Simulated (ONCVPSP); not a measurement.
# Pseudopotential generation, with input and output: Ge

Germanium (Ge, Z = 32), core [Ar], reference valence 3d10 4s2 (an ion of charge +2), valence charge 14. Level asked for: ONCV potential, BLYP, scalar-relativistic, made with ONCVPSP 4.0.1.

## What the run reported

- outcome: ended with an error
- hardware: 1 CPU thread, shared host

## What went wrong

The generator stopped with the message “optimize: ERROR ps0norm > uunorm, code will stop”. In words: the continuity conditions at rc already need more norm inside rc than the all-electron wave has, so norm conservation cannot be met. It was at work on the s channel when it stopped.

## Input
```
# ATOM AND REFERENCE CONFIGURATION
# atsym  z   nc   nv     iexc    psfile
  Ge 32.00    5    2  -106131      upf
#
#   n    l    f
    1    0    2.00
    2    0    2.00
    2    1    6.00
    3    0    2.00
    3    1    6.00
    3    2   10.00
    4    0    2.00
#
# PSEUDOPOTENTIAL AND OPTIMIZATION
# lmax
    2
#
#   l,   rc,      ep,       ncon, nbas, qcut
    0    1.25    0.00    5    8    4.50
    1    1.05    0.15    5    9    8.80
    2    0.90    0.00    3    7   15.70
#
# LOCAL POTENTIAL
# lloc, lpopt,  rc(5),   dvloc0
    4    4    0.85    3.00
#
# VANDERBILT-KLEINMAN-BYLANDER PROJECTORs
# l, nproj, debl
    0    3    1.30
    1    2    0.40
    2    2    1.60
#
# MODEL CORE CHARGE
# icmod, fcfact, rcfact
    3    3.50    1.55
#
# LOG DERIVATIVE ANALYSIS
# epsh1, epsh2, depsh
   -3.00    5.00    0.02
#
# OUTPUT GRID
# rlmax, drl
    6.00    0.01
#
# TEST CONFIGURATIONS
# ncnf
    4
# nvcnf
#   n    l    f
    3
    3    2   10.00
    4    0    2.00
    4    1    2.00
#
    3
    3    2   10.00
    4    0    2.00
    4    1    1.00
#
    2
    3    2   10.00
    4    0    1.00
#
    3
    3    2   10.00
    4    0    1.00
    4    1    2.00
#
```

Command:
```bash
oncvpsp.x < Ge.dat > Ge.out
```

## Output (extracts)
```
ONCVPSP  (Optimized Norm-Conservinng Vanderbilt PSeudopotential)
scalar-relativistic version 4.0.1

#   n    l    f        energy (Ha)
    1    0    2.00    -4.0366474E+02
    2    0    2.00    -5.1155759E+01
    2    1    6.00    -4.4805497E+01
    3    0    2.00    -6.9137636E+00
    3    1    6.00    -4.9745072E+00
    3    2   10.00    -1.8041296E+00
    4    0    2.00    -1.0777793E+00

Reference configufation results
  iterations    24
  all-electron total energy (Ha)   -2.09839663D+03

Begin loop to  construct optimized pseudo wave functions
and semi-local pseudopoentials for all angular momenta

   Wellstate for l =  0  n =  5
     eigenvalue =   0.2222
     asymptotic potential =   0.7222
     half-point radius =  2.4832

   Wellstate for l =  0  n =  6
     eigenvalue =   1.5222
     asymptotic potential =   2.0222
     half-point radius =  3.2099

Calculating optimized projector #   1

 for l=   0

    Fraction of norm inside rc  0.133380
    Optimizing pswf for qcut=   4.50 a_B^-1,  ecut=  10.14 Ha

optimize: ERROR ps0norm > uunorm, code will stop
```

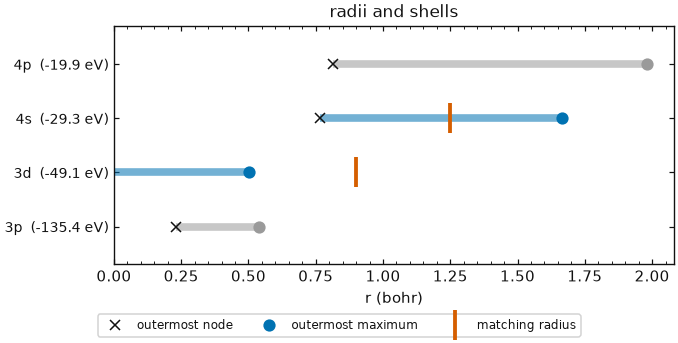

**Figure 1.** Outer shells of the all-electron reference atom: each bar runs from the outermost node (or the nucleus) to the outermost maximum of u(r); the tick is the radius chosen for the pseudo-wave. Shells without a tick have no pseudo-wave of their own. Levels, nodes and maxima are from ld1.x, scalar-relativistic.

- Radii against the shells: 3d: 0.90 bohr, outside the maximum; 4s: 1.25 bohr, between node and maximum.

Timing: the ONCVPSP run behind this lasted 0.21 s of wall time on one thread (processor not recorded).
